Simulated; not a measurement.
# Li3ClO (model cell, started as antiperovskite): phonon inputs changed

Aim: a phonon run on Li3ClO (model cell, started as antiperovskite) at the usual settings, then tests of other inputs against it.

Program: an electronic-structure code. Level of theory: DFT PBEsol, scalar-relativistic, plane waves, PAW. Results are calculated unless marked as measured.

## Step 1: The structure

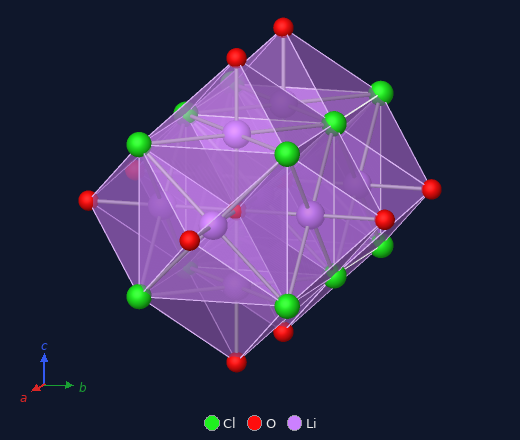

The starting structure, seen slightly off an axis (chlorine green, oxygen red, lithium purple). 2×1×1 cells are drawn. Some periodic images of atoms are drawn too.

## Step 2: Zone-centre response

The cell comes from relaxations at this level that are not shown. The zone centre comes first: it holds the modes that light can see, as far as symmetry allows. The response to a homogeneous field gives the Born charges and the dielectric tensor.

Contents of input.yaml:

```yaml
crystal:
  lattice:
    - [3.839609949, 0.0, 0.0]
    - [0.0, 3.839609949, 0.0]
    - [0.0, 0.0, 3.839609949]
  atoms:
    - { symbol: Cl, position: [0.0, 0.0, 0.0] }
    - { symbol: O, position: [0.5, 0.5, 0.5] }
    - { symbol: Li, position: [0.5, 0.5, 0.0] }
    - { symbol: Li, position: [0.5, 0.0, 0.5] }
    - { symbol: Li, position: [0.0, 0.5, 0.5] }
kpoints:
  mp_grid: { grid: [8, 8, 8] }
hamiltonian:
  xc: pbesol
scf:
  occupations: { method: fixed }
output:
  eigenvalues: true
phonons:
  method: dfpt
  dielectric: true
  rigid_motions: translations
```

Run with:

```console
$ dft run input.yaml --threads 8 --pin off --max-ram 14336MiB --backend cpu --events-out ev --progress --plain --runs-dir out
```

Numbers of over 12 decimals in the logs are rounded to 6 here.

Log:

```text
Engine: dft, aarch64-unknown-linux-gnu
Pseudopotentials: kind: paw
Pseudopotential: Cl, paw, valence charge 7, recommended cutoff 420 eV (normal), Cl.paw
Pseudopotential: O, paw, valence charge 6, recommended cutoff 420 eV (normal), O.paw
Pseudopotential: Li, paw, valence charge 3, recommended cutoff 420 eV (normal), Li.paw
Functional definition: PBEsol
  exchange = pbesol_x
  correlation = pbesol_c
Crystal: 5 atoms, lattice volume = 56.606 Å³
Basis set: ecut = 420 eV, 1141 PW (Γ), exchange–correlation on 54×54×54 points (8 copies of the dense FFT grid, shifted against one another)
Bands: 16, of which v1, the nominal top of the filled ones, is band 11 counted from 1 (10 counted from 0)
Symmetry: 48 space group operations
k-points: 170 of 512 (irreducible under 2 space group operations, time reversal used)
Non-local potential: Cl, projectors of the file, l = 0: 2, l = 1: 2, l = 2: 2
Non-local potential: O, projectors of the file, l = 0: 2, l = 1: 2, l = 2: 1
Non-local potential: Li, projectors of the file, l = 0: 3, l = 1: 2, l = 2: 1
PAW form: soft (Blöchl's): semilocal exchange-correlation on the pseudo side does not see the compensation charge
PAW frozen core: Cl, regenerated for the run's functional, and the local potential with it (the file was generated under x = pbe(κ = 0.804, μ = 0.219515), c = pbe(β = 0.066725))
PAW frozen core: O, regenerated for the run's functional, and the local potential with it (the file was generated under x = pbe(κ = 0.804, μ = 0.219515), c = pbe(β = 0.066725))
PAW one-centre angular grid: Cl, 110 points (default); XC on 64 Gauss nodes
PAW one-centre angular grid: O, 110 points (default); XC on 64 Gauss nodes
PAW one-centre angular grid: Li, 110 points (default); XC on 64 Gauss nodes
Initial density: superposition of atomic densities (neutral atoms: chi_scale 0, normalization atom), corrected by the library's trained network
Initial wavefunctions: pseudopotential atomic-orbital guess
Functional: x = pbesol(κ = 0.804, μ = 0.123457), c = pbesol(β = 0.046)
SCF iter   1: F=—  HF=-2237.312888 eV  |F-HF|=—  |Δ(HF+E_count)|=         —  Δρ=9.39e-3  dr2=4.43e-2  ethr=1.77e-3  ⟨swp⟩=4.2  Hψ=11874  notcnv=0  defer=222
preconditioner: auto → Resta (q_TF=auto, 2.331 Å⁻¹)  ε∞=3.3  [insulator: Δε(μ)=4.587 eV  Ē_g=13.003 eV  n_scr=18 (ndim 8)  ℏωp=19.7 eV  f_vac=0.000  ε∞_Penn≈3.3]
SCF iter   2: F=—  HF=-2237.299757 eV  |F-HF|=—  |Δ(HF+E_count)|=   1.31e-2  Δρ=3.24e-3  dr2=4.56e-3  ethr=2.01e-4  ⟨swp⟩=2.0  Hψ=5693  notcnv=0  defer=461
SCF iter   3: F=—  HF=-2237.298551 eV  |F-HF|=—  |Δ(HF+E_count)|=   1.21e-3  Δρ=1.07e-3  dr2=6.69e-4  ethr=2.07e-5  ⟨swp⟩=2.0  Hψ=3663  notcnv=0  defer=502
SCF iter   4: F=—  HF=-2237.298431 eV  |F-HF|=—  |Δ(HF+E_count)|=   1.20e-4  Δρ=3.45e-4  dr2=6.35e-5  ethr=3.04e-6  ⟨swp⟩=2.3  Hψ=4514  notcnv=0  defer=397
SCF iter   5: F=—  HF=-2237.298442 eV  |F-HF|=—  |Δ(HF+E_count)|=   1.09e-5  Δρ=5.01e-5  dr2=1.81e-6  ethr=2.89e-7  ⟨swp⟩=2.0  Hψ=4418  notcnv=0  defer=170
SCF iter   6: F=—  HF=-2237.298442 eV  |F-HF|=—  |Δ(HF+E_count)|=   1.48e-7  Δρ=8.37e-6  dr2=3.45e-8  ethr=8.21e-9  ⟨swp⟩=2.0  Hψ=3714  notcnv=0  defer=170
SCF iter   7: F=—  HF=-2237.298442 eV  |F-HF|=—  |Δ(HF+E_count)|=   7.59e-9  Δρ=1.48e-6  dr2=8.82e-10  ethr=1.57e-10  ⟨swp⟩=2.5  Hψ=4129  notcnv=0  defer=170
SCF iter   8: F=-2237.298442 eV  HF=-2237.298442 eV  |F-HF|=2.14e-11  |Δ(HF+E_count)|=   1.11e-9  Δρ=2.01e-7  dr2=1.82e-11  ethr=1.00e-12  ⟨swp⟩=10.9  Hψ=14923  notcnv=0
SCF 1 converged in 8 iterations: F = -2237.298442 eV  dr2 = 1.82e-11
  greatest PAW one-centre occupation: 1.000 electrons in one spin orbital (limit 2), on the Li atom at site 2 (counted from 0), in its partial waves of l = 0
DFPT response loops at Γ: preconditioner auto → none (the input reference at scf.mixing.eps_inf says where Resta's filter doesn't serve); β = 0.50; Broyden in place of MSR1
SCF converged after 8 iterations
Free energy (F): -2237.298442 eV
Harris-Foulkes:  -2237.298442 eV  (|F-HF|=2.14e-11)
Internal energy: -2237.298442 eV  (E = F + TS)
E sigma→0 (E₀):  -2237.298442 eV
Fermi energy:    3.347983 eV
--- Per-component energies (eV) ---
  E_band       = -265.234737
  E_kinetic    = 405.485540
  E_local      = -911.826003  (includes V_loc(G=0)·N_el)
  E_nonlocal   = -21.770420
  E_hartree    = 295.461438
  E_xc         = -213.424326
  E_vxc        = -259.867254  (∫ρ·V_xc dr)
  E_paw        = -853.104040  (= ΣΔE_a)
  E_vpaw       = -68.181984  (= ΣTr[D̂ρ^β])
  E_aug_tail   = 0.002549  (compensation charges beyond the density's cutoff)
  E_ewald      = -938.236900
  E_core_change = 0.113720  (= ΣΔE_core)
  E_smearing   = -0.000000  (= −TS)
  E_closure    = 0.000000  (closes the sum)
  Σ components = -2237.298442   (vs F -2237.298442, Δ=0.00e0)
--- Band table (eV; the first three rows and the last of 170) ---
  k-point 0: bands = [... 7 lower, 0.2262, 2.8031, 2.8031, 2.8031, 8.2859, 10.2303, 10.2303, 15.3370, ... 1 higher]
  k-point 1: bands = [... 7 lower, 0.2998, 2.6844, 2.7353, 2.7353, 8.5557, 10.1416, 10.5947, 14.1380, ... 1 higher]
  k-point 2: bands = [... 7 lower, 0.5021, 2.4771, 2.5428, 2.5428, 9.1266, 9.9426, 11.6042, 13.0928, ... 1 higher]
  k-point 169: bands = [... 7 lower, -0.4154, 2.5702, 2.5702, 2.5702, 12.1674, 12.1674, 12.1674, 12.2420, ... 1 higher]
--- Phonons (Γ-DFPT): 4 representative perturbations + reference, on 170 of 512 k-points (Σ response iterations 13) ---
  k mesh reduced under 2 symmetry operations, with k and −k counted as one. Each operation leaves every solved perturbation unchanged. A smaller set is not considered because the run solves the response to a homogeneous field
  ASR residual: 3.360e-4 → 0.000e0 eV/Å²; symmetrization residual: 9.649e-7 eV/Å²
  ASR residual per site (eV/Å²): 5.56e-5 2.44e-4 3.36e-4 3.36e-4 3.36e-4
  Γ frequencies (cm⁻¹): 0.00 0.00 0.00 151.07 151.07 151.07 223.75 223.75 223.75 372.06 372.06 372.06 557.58 557.58 557.58
  ε∞ (high-frequency dielectric tensor):
        3.235208     0.000000     0.000000
        0.000000     3.235208     0.000000
        0.000000     0.000000     3.235208
  ε⁰ (static dielectric tensor: ions relaxed, cell fixed):
       15.300738     0.000000     0.000000
        0.000000    15.300738     0.000000
        0.000000     0.000000    15.300738
  ε⁰ − ε∞ (ionic part):
       12.065531     0.000000     0.000000
        0.000000    12.065531     0.000000
        0.000000     0.000000    12.065531
  softest optical mode at Γ: 151.07 cm⁻¹; the repairs (sum rule, projections) moved no ω² at Γ by more than (3.71 cm⁻¹)²
  Born effective charges Z* (e; rows j = field, columns β = displacement):
    site 0:
        -1.26630    0.00000    0.00000
        -0.00000   -1.26630    0.00000
         0.00000    0.00000   -1.26630
    site 1:
        -2.02206    0.00000    0.00000
         0.00000   -2.02206    0.00000
         0.00000    0.00000   -2.02206
    site 2:
         1.14696    0.00000    0.00000
        -0.00000    1.14696    0.00000
         0.00000    0.00000    0.99443
    site 3:
         1.14696    0.00000    0.00000
        -0.00000    0.99443    0.00000
         0.00000    0.00000    1.14696
    site 4:
         0.99443    0.00000    0.00000
        -0.00000    1.14696    0.00000
         0.00000    0.00000    1.14696
  Z* charge neutrality: 8.280e-6 e pre-enforcement
  k-mesh period / interband length: 30.7 Å / 1.30 Å = 23.56 at k = (0.0000, -0.5000, -0.5000), direct gap 4.748 eV — 14 or more, which is no proof of convergence
  optical modes at Γ without the LO–TO term, one row a degenerate level:
      ω (cm⁻¹)  modes    IR ((D/Å)²/amu)
        151.07      3            16.5139
        223.75      3             0.0000
        372.06      3            26.7276
        557.58      3            13.6787
  optical modes at Γ + LO–TO along q̂ = [1.0000, 0.0000, 0.0000]:
      ω (cm⁻¹)  modes    IR ((D/Å)²/amu)
        151.07      2            11.0093
        223.21      1             0.8423
        223.75      3             0.0000
        372.06      2            17.8184
        469.62      1             3.6488
        557.58      2             9.1191
        650.19      1            14.4823
  optical modes at Γ + LO–TO along q̂ = [0.0000, 1.0000, 0.0000]:
      ω (cm⁻¹)  modes    IR ((D/Å)²/amu)
        151.07      2            11.0093
        223.21      1             0.8423
        223.75      3             0.0000
        372.06      2            17.8184
        469.62      1             3.6488
        557.58      2             9.1191
        650.19      1            14.4823
  optical modes at Γ + LO–TO along q̂ = [0.0000, 0.0000, 1.0000]:
      ω (cm⁻¹)  modes    IR ((D/Å)²/amu)
        151.07      2            11.0093
        223.21      1             0.8423
        223.75      3             0.0000
        372.06      2            17.8184
        469.62      1             3.6488
        557.58      2             9.1191
        650.19      1            14.4823
```

Elapsed: 12 s, on 8 threads of Arm Neoverse V2, shared host; peak memory 0.89 GiB.

In the SCF lines HF is the Harris–Foulkes energy and dr2 the Hartree energy of the density residual, in eV; the loop may stop once dr2 is under the threshold and the program's other checks hold. Hψ counts applications of the Hamiltonian.

Numbers from this step:

```
gap on the k-mesh                                       : 4.748 eV
volume per atom                                         : 11.32 Å³
sum-rule residual before enforcement                    : 3.36e-4 eV/Å²
miss of the charge sum rule                             : 8.28e-6 e
point group                                             : m-3m
highest optical mode at the zone centre (no LO-TO term) : 557.6 cm⁻¹
lowest optical zone-centre mode                         : 151.1 cm⁻¹
mean high-frequency dielectric constant                 : 3.235
largest Born charge (third of the trace)                : -2.022 e
mean static dielectric constant                         : 15.30
top of the zone-centre spectrum with the field          : 650.2 cm⁻¹
```

Without the LO-TO term. Patterns of degenerate modes are one choice out of their space. The modes at Γ (shares of kinetic energy by element, %):

| mode | frequency (cm⁻¹) | symmetry | Cl % | O % | Li % |
| --- | --- | --- | --- | --- | --- |
| 1 | 0.0 | acoustic | 49 | 22 | 29 |
| 2 | 0.0 | acoustic | 49 | 22 | 29 |
| 3 | 0.0 | acoustic | 49 | 22 | 29 |
| 4 | 151.1 | T1u | 48 | 8 | 45 |
| 5 | 151.1 | T1u | 48 | 8 | 45 |
| 6 | 151.1 | T1u | 48 | 8 | 45 |
| 7 | 223.8 | T2u | 0 | 0 | 100 |
| 8 | 223.8 | T2u | 0 | 0 | 100 |
| 9 | 223.8 | T2u | 0 | 0 | 100 |
| 10 | 372.1 | T1u | 3 | 50 | 46 |
| 11 | 372.1 | T1u | 3 | 50 | 46 |
| 12 | 372.1 | T1u | 3 | 50 | 46 |
| 13 | 557.6 | T1u | 0 | 20 | 80 |
| 14 | 557.6 | T1u | 0 | 20 | 80 |
| 15 | 557.6 | T1u | 0 | 20 | 80 |

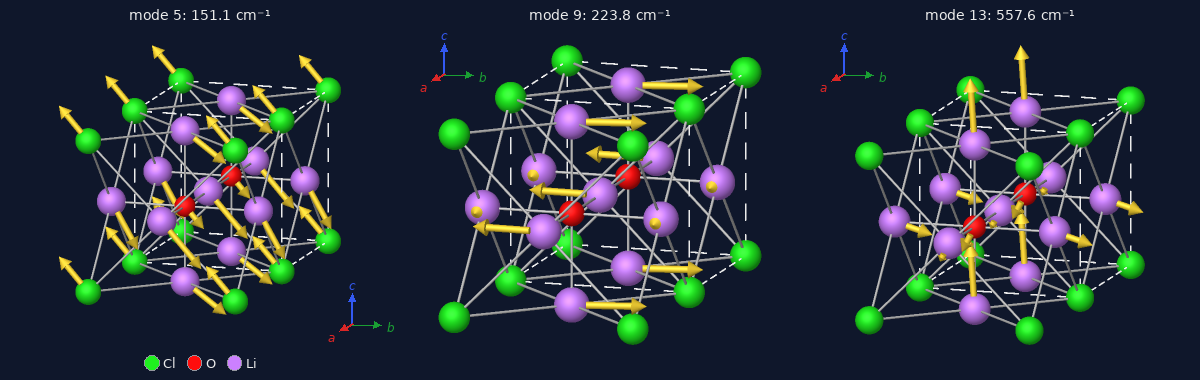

Displacement patterns of modes 5, 9 and 13 at Γ; arrows are exaggerated. 2×1×1 cells are drawn. Some periodic images of atoms are drawn too.

Before it was imposed, the acoustic sum rule was missed by 3.4e-4 eV/Å² and the charge sum rule by 8.3e-6 e. Small misses are needed for a sound result but don't prove that mesh and cutoff are converged. The lowest optical mode is real, 151 cm⁻¹.

## Step 3: The dispersion

Stability and thermal properties need the whole zone. Linear response on a 4×4×4 q mesh gives force constants as far as a supercell of that size would, and the tensors from the zone-centre run are typed in so that the long-range dipole term is interpolated apart.

input.yaml, the sections that differ from step 2:

```yaml
phonons:
  method: dfpt
  qmesh: [4, 4, 4]
  temperatures: { t_max: 1000, t_step: 50 }
  qpath:
    path:
      - [[0.0, 0.0, 0.0], [0.0, 0.5, 0.0], [0.5, 0.5, 0.0], [0.0, 0.0, 0.0], [0.5, 0.5, 0.5], [0.0, 0.5, 0.0]]
      - [[0.5, 0.5, 0.5], [0.5, 0.5, 0.0]]
    npoints: 10
  non_analytic_term:
    high_frequency_dielectric_tensor: [[3.2352, 0.0, 0.0], [0.0, 3.2352, 0.0], [0.0, 0.0, 3.2352]]
    born_effective_charges:
      - { species: Cl, tensor: [[-1.2663, 0.0, 0.0], [0.0, -1.2663, 0.0], [0.0, 0.0, -1.2663]] }
      - { species: O, tensor: [[-2.0221, 0.0, 0.0], [0.0, -2.0221, 0.0], [0.0, 0.0, -2.0221]] }
      - { species: Li, tensor: [[1.147, 0.0, 0.0], [0.0, 1.147, 0.0], [0.0, 0.0, 0.9944]] }
      - { species: Li, tensor: [[1.147, 0.0, 0.0], [0.0, 0.9944, 0.0], [0.0, 0.0, 1.147]] }
      - { species: Li, tensor: [[0.9944, 0.0, 0.0], [0.0, 1.147, 0.0], [0.0, 0.0, 1.147]] }
    source: "zone-centre run at this cell"
# crystal, kpoints, hamiltonian, scf, output: as in step 2
```

Log:

```text
[...]
Crystal: 5 atoms, lattice volume = 56.606 Å³
Basis set: ecut = 420 eV, 1141 PW (Γ), exchange–correlation on 54×54×54 points (8 copies of the dense FFT grid, shifted against one another)
Bands: 16, of which v1, the nominal top of the filled ones, is band 11 counted from 1 (10 counted from 0)
Symmetry: 48 space group operations
k-points: 35 of 512
[...]
SCF iter   1: F=—  HF=-2237.312780 eV  |F-HF|=—  |Δ(HF+E_count)|=         —  Δρ=9.42e-3  dr2=4.46e-2  ethr=1.77e-3  ⟨swp⟩=4.3  Hψ=2460  notcnv=0  defer=47
[...]
SCF iter   8: F=-2237.298442 eV  HF=-2237.298442 eV  |F-HF|=0.00e0  |Δ(HF+E_count)|=  8.91e-11  Δρ=1.07e-7  dr2=6.43e-12  ethr=1.00e-12  ⟨swp⟩=9.9  Hψ=3010  notcnv=0
SCF 1 converged in 8 iterations: F = -2237.298442 eV  dr2 = 6.43e-12
[...]
NSCF: frozen V_eff on 35 k-points
[...]
DFPT response loops at q = (0, 0, 0) (fractional): preconditioner auto → none (the input reference at scf.mixing.eps_inf says where Resta's filter doesn't serve); β = 0.50; Broyden in place of MSR1
[...]
SCF converged after 8 iterations
Free energy (F): -2237.298442 eV
[...]
Internal energy: -2237.298442 eV  (E = F + TS)
E sigma→0 (E₀):  -2237.298442 eV
Fermi energy:    3.347983 eV
[...]
--- Band table (eV; the first three rows and the last of 35) ---
  k-point 0: bands = [... 7 lower, 0.2262, 2.8031, 2.8031, 2.8031, 8.2859, 10.2303, 10.2303, 15.3370, ... 1 higher]
  k-point 1: bands = [... 7 lower, 0.2998, 2.6844, 2.7353, 2.7353, 8.5557, 10.1416, 10.5947, 14.1380, ... 1 higher]
  k-point 2: bands = [... 7 lower, 0.5021, 2.4771, 2.5428, 2.5428, 9.1266, 9.9426, 11.6042, 13.0928, ... 1 higher]
  k-point 34: bands = [... 7 lower, -0.4154, 2.5702, 2.5702, 2.5702, 12.1674, 12.1674, 12.1674, 12.2420, ... 1 higher]
--- Phonons (Γ-DFPT): 4 representative perturbations + reference (Σ response iterations 13) ---
  ASR residual: 2.891e-4 → 0.000e0 eV/Å²; symmetrization residual: 1.035e-6 eV/Å²
  ASR residual per site (eV/Å²): 7.42e-5 2.25e-4 2.89e-4 2.89e-4 2.89e-4
[...]
--- Phonons (arbitrary-q DFPT): 10 irreducible q on the 4×4×4 mesh ---
  q = [0.0000, 0.0000, 0.0000] (star 1, of the zone-centre solve; hermiticity 2.64e-7, symmetrization 2.18e-13): -0.00 0.00 0.00 151.07 151.07 151.07 223.75 223.75 223.75 372.06 372.06 372.06 557.58 557.58 557.58
  q = [0.0000, 0.0000, 0.2500] (star 6, 9 solved perturbations in 1560 linear systems a pass and spin channel, the states on 200 of 512 k-point pairs; hermiticity 1.40e-7, symmetrization 2.27e-13): 91.35 91.35 129.04 154.03 154.03 235.75 235.75 240.15 252.35 364.65 364.65 488.89 555.97 555.97 623.63
[...]
q = [0.0000, 0.2500, -0.5000] (star 12, 15 solved perturbations on 200 of 512 k-point pairs; hermiticity 1.65e-7, symmetrization 1.29e-14): 123.59 125.35 143.09 145.10 195.88 207.46 256.67 257.63 332.17 365.61 379.05 487.51 528.96 552.90 601.19
[...]
sum rule: each row above includes the acoustic sum rule's correction from the zone centre's row sums; it moved no ω² by more than (3.37 cm⁻¹)²
  mesh force constants: q→R imaginary residual 1.27e-18; ASR residual 2.891e-4 → 0.000e0 eV/Å²; symmetrization residual 1.066e-14 eV/Å²
  interpolated dispersion: 63 rows × 15 modes
  density of states and harmonic sums: on the 16×16×16 q-mesh, interpolated from the force constants of a 4×4×4 supercell (with the dipole–dipole term of supplied tensors)
  largest difference from the sums on the solved wave vectors: F 8.48e-3 eV, S 1.25e-5 and C_V 3.93e-6 eV/K
  zero-point energy: 0.287331 eV/cell   skipped modes (ω ≤ 0): 3   left out of the sums: 4.88e-5 of the cell's modes: C_V's classical limit lies that fraction below 3 k_B per atom; for a crystal, a wire or a layer, F and S can be off by more, and a phonons.interpolated_qmesh denser along its periods is the remedy for the sampling
```

It took 2.1 min on 8 threads; peak memory 1.3 GiB.

Numbers from this step:

| Property | Result |
| --- | --- |
| sum-rule residual before enforcement | 2.89e-4 eV/Å² |
| lowest frequency on the path | 0 cm⁻¹ |
| highest frequency on the path or at a solved wavevector | 656.7 cm⁻¹ |
| mean frequency | 309 cm⁻¹ |
| Debye temperature (second moment) | 651 K |
| logarithmic mean frequency | 262.9 cm⁻¹ |
| lowest mode on the q mesh (acoustic modes at Γ apart) | 44.82 cm⁻¹ |
| zero-point energy per atom | 57.47 meV |
| heat capacity at 300 K | 20.31 J/(mol atoms K) |
| vibrational entropy at 300 K | 21.76 J/(mol atoms K) |

Frequencies (cm⁻¹) solved at each irreducible wavevector; negative means imaginary. Frequencies by wavevector, by row:

| q in reciprocal lattice units | star | mode 1 | mode 2 | mode 3 | mode 4 | mode 13 | mode 14 | mode 15 |
| --- | --- | --- | --- | --- | --- | --- | --- | --- |
| 0 0 0 | 1 | 0 | 0 | 0 | 151.1 | 557.6 | 557.6 | 557.6 |
| 0 0 0.25 | 6 | 91.3 | 91.3 | 129 | 154 | 556 | 556 | 623.6 |
| 0 0 -0.5 | 3 | 127.2 | 127.2 | 157.7 | 157.7 | 554.4 | 554.4 | 564 |
| 0 0.25 0.25 | 12 | 97.5 | 115.2 | 148.7 | 159.1 | 514.2 | 554.4 | 623.1 |
| 0 0.25 -0.5 | 12 | 123.6 | 125.3 | 143.1 | 145.1 | 529 | 552.9 | 601.2 |
| 0 -0.5 -0.5 | 3 | 64.2 | 119.9 | 119.9 | 123.3 | 489.4 | 551.5 | 620 |
| 0.25 0.25 0.25 | 8 | 116.5 | 116.5 | 141.3 | 157.1 | 513.6 | 513.6 | 635.1 |
| 0.25 0.25 -0.5 | 12 | 122.2 | 132.4 | 137.1 | 137.9 | 484.3 | 513 | 635.6 |
| 0.25 -0.5 -0.5 | 6 | 55.4 | 133.9 | 133.9 | 135.8 | 445.7 | 498.2 | 649.1 |
| -0.5 -0.5 -0.5 | 1 | 44.8 | 44.8 | 44.8 | 146.6 | 445.8 | 445.8 | 656.7 |

Symmetry leaves 10 wavevectors to solve. The lowest mode among them, the acoustic zeros apart, lies at q = (-0.5, -0.5, -0.5) and is real, 44.8 cm⁻¹.

## Step 4: Test: a key typed from memory

The change under test: a key typed from memory. Against the base run the input also has no typed dielectric and Born tensors, no q mesh and a cap on SCF iterations.

input.yaml, the sections that differ from step 3:

```yaml
scf:
  occupations: { method: fixed }
  max_iter: 50
phonons:
  method: dfpt
  eigenvector: [2, 2, 2]
# crystal, kpoints, hamiltonian, output: as in step 3
```

Log:

```text
Error: YAML parse error: error: line 23 column 3: unknown field `eigenvector`, expected one of method, supercell, amplitude, qpath, qmesh, interpolated_qmesh, qpoints, eigenvectors, temperatures, dr2_threshold, exx_dynamical_matrix_threshold, symmetry_images, mixed_precision, dielectric, raman, dynamical_quadrupoles, non_analytic_term, field_mesh, carrier_screening, isolated, response_accuracy, lo_to_directions, rigi [...]
  --> <input>:23:3
   |
21 | phonons:
22 |   method: dfpt
23 |   eigenvector: [2, 2, 2]
   |   ^ unknown field `eigenvector`, expected one of method, supercell, amplitude, qpath, qmesh, interpolated_qmesh, qpoints, eigenvectors, temperatures, dr2_threshold, exx_dynamical_matrix_threshold, symmetry_images, mixed_precision, dielectric, raman, dynamical_quadrupoles, non_analytic_term, field_mesh, carrier_screening, isolated, response_accuracy, lo_to_directions, rigid_motions, displaced_sites, displacement_patterns, masses, electron_phonon_deformation_potentials, third_order, lattice_thermal_conductivity, electrical_resistivity, superconductivity, electron_phonon_force_constants, electron_occupations, carrier_mobility, self_consistent, thermal_expansion, commensurate_couplings
```

It took 0.02 s on 8 threads; peak memory 0.022 GiB.

The program refused the input before any cycle.

The program's message: “Error: YAML parse error: error: line 23 column 3: unknown field `eigenvector`, expected one of method, supercell, amplitude, qpath, qmesh, interpolated_qmesh, qpoints, eigenvectors, temperatures, dr2_ …”

A key was misspelt on purpose.

[end of part 1 of 2]

[Logs are printed without paths, hosts, clocks, repeated set-up lines and the standing remarks that a program may print on its own settings, such as how far it seeks lower states.]

[Hosts, paths, dates, database ids (printed as entryN), source tags and the programs' standing remarks are cut or masked in the printed files.]
